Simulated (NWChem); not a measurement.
Energy and gradient calculation, with input and output: SiH₂S

The run: energy and gradient calculation of SiH₂S. Method and program: HF/pcseg-1, RHF (NWChem 7.3.0).

The geometry comes from this level: PBE0-D4/def2-TZVP.

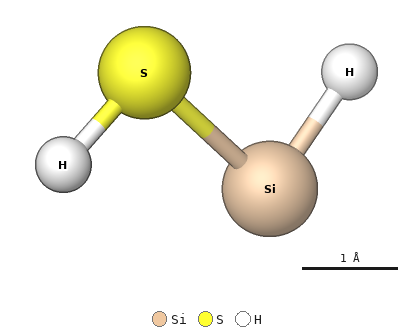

*The structure as given in the input (ball-and-stick view, seen at a tilt).*

Bond lengths as drawn: H–S 1.35 Å, H–Si 1.52 Å and S–Si 2.12 Å.

### Input
```
start mol
memory stack 880 mb heap 220 mb global 1100 mb

geometry units angstrom noautosym nocenter noautoz
Si      -0.262800      -1.074400       0.161100
S        0.190500       0.958800      -0.206600
H        1.017500      -1.190800       0.981400
H       -0.889700       1.246000      -0.956200
end

basis spherical bse
* library pcseg-1
end

scf
thresh 1e-08
maxiter 80
print low
end

task scf gradient
```

Run on 1 thread of Intel Xeon (Sapphire Rapids), 16 GiB of memory available, shared host.

Launched with:
```bash
nwchem mol.nw > mol.out
```

### What the program printed
```
Northwest Computational Chemistry Package (NWChem) 7.3.0
             --------------------------------------------------------

           Job information
           ---------------

    nwchem branch   = 7.3.0
    use scalapack   = T
    input           = mol.nw
    prefix          = mol.
    data base       = ./mol.db
    status          = startup
    nproc           =        1

           Memory information
           ------------------

    heap     =     28835838 doubles =      220.0 Mbytes
    stack    =    115343355 doubles =      880.0 Mbytes
    global   =    144179200 doubles =     1100.0 Mbytes (distinct from heap & stack)
    total    =    288358393 doubles =     2200.0 Mbytes
    verify   = yes
    hardfail = no

           Directory information
           ---------------------

  0 permanent = .
  0 scratch   = .

                                NWChem Input Module
                                -------------------

 Scaling coordinates for geometry "geometry" by  1.889725989
 (inverse scale =  0.529177249)

                             Geometry "geometry" -> ""
                             -------------------------

 Output coordinates in angstroms (scale by  1.889725989 to convert to a.u.)

  No.       Tag          Charge          X              Y              Z
 ---- ---------------- ---------- -------------- -------------- --------------
    1 Si                  14.0000    -0.26280000    -1.07440000     0.16110000
    2 S                   16.0000     0.19050000     0.95880000    -0.20660000
    3 H                    1.0000     1.01750000    -1.19080000     0.98140000
    4 H                    1.0000    -0.88970000     1.24600000    -0.95620000

      Atomic Mass
      -----------

      Si                27.976930
      S                 31.972070
      H                  1.007825

 Effective nuclear repulsion energy (a.u.)      73.3930832533

            Nuclear Dipole moment (a.u.)
            ----------------------------
        X                 Y               Z
 ---------------- ---------------- ----------------
    -0.9512880627     0.6697188904    -1.9369691383

            XYZ format geometry
            -------------------
     4
 geometry
 Si                   -0.26280000    -1.07440000     0.16110000
 S                     0.19050000     0.95880000    -0.20660000
 H                     1.01750000    -1.19080000     0.98140000
 H                    -0.88970000     1.24600000    -0.95620000

 ==============================================================================
                                internuclear distances
 ------------------------------------------------------------------------------
       center one      |      center two      | atomic units |  angstroms
 ------------------------------------------------------------------------------
    2 S                |   1 Si               |     3.99738  |     2.11532
    3 H                |   1 Si               |     2.88182  |     1.52499
    4 H                |   2 S                |     2.54322  |     1.34581
 ------------------------------------------------------------------------------
                         number of included internuclear distances:          3
 ==============================================================================

 ==============================================================================
                                 internuclear angles
 ------------------------------------------------------------------------------
        center 1       |       center 2       |       center 3       |  degrees
 ------------------------------------------------------------------------------
    2 S                |   1 Si               |   3 H                |    89.25
    1 Si               |   2 S                |   4 H                |    97.47
 ------------------------------------------------------------------------------
                            number of included internuclear angles:          2
 ==============================================================================

 Summary of "ao basis" -> "" (spherical)
 ------------------------------------------------------------------------------
       Tag                 Description            Shells   Functions and Types
 ---------------- ------------------------------  ------  ---------------------
 *                          pcseg-1                   on all atoms

                      Basis "ao basis" -> "ao basis" (spherical)
                      -----
  [basis functions not shown]

 Summary of "ao basis" -> "ao basis" (spherical)
 ------------------------------------------------------------------------------
       Tag                 Description            Shells   Functions and Types
 ---------------- ------------------------------  ------  ---------------------
 Si                         pcseg-1                  8       18   4s3p1d
 S                          pcseg-1                  8       18   4s3p1d
 H                          pcseg-1                  3        5   2s1p

                                 NWChem SCF Module
                                 -----------------

  ao basis        = "ao basis"
  functions       =    46
  atoms           =     4
  closed shells   =    16
  open shells     =     0
  charge          =   0.00
  wavefunction    = RHF
  input vectors   = atomic
  output vectors  = ./mol.movecs
  use symmetry    = F
  symmetry adapt  = F

 Forming initial guess at       0.0s

 Starting SCF solution at       0.1s

       Final RHF  results
       ------------------

         Total SCF energy =   -687.552234905063
      One-electron energy =  -1097.992899066388
      Two-electron energy =    337.047580908009
 Nuclear repulsion energy =     73.393083253316

        Time for solution =      2.1s

                              NWChem Gradients Module
                              -----------------------

                         RHF ENERGY GRADIENTS

    atom               coordinates                        gradient
                 x          y          z           x          y          z
   1 Si     -0.496620  -2.030322   0.304435   -0.009029   0.004267  -0.006907
   2 S       0.359993   1.811869  -0.390417    0.008106  -0.006494   0.006961
   3 H       1.922796  -2.250286   1.854577    0.006512   0.003720   0.002840
   4 H      -1.681289   2.354599  -1.806956   -0.005589  -0.001492  -0.002894

 Task  times  cpu:        3.3s     wall:        3.3s
 Total times  cpu:        3.3s     wall:        3.3s
```

### Summary

| quantity | value |
| --- | --- |
| outcome | converged |
| total energy | −687.552235 hartree |
| basis functions | 46 |
| largest force | 0.643 eV/Å |
| wall time | 3.9 s |
| peak memory | 0.096 GiB |
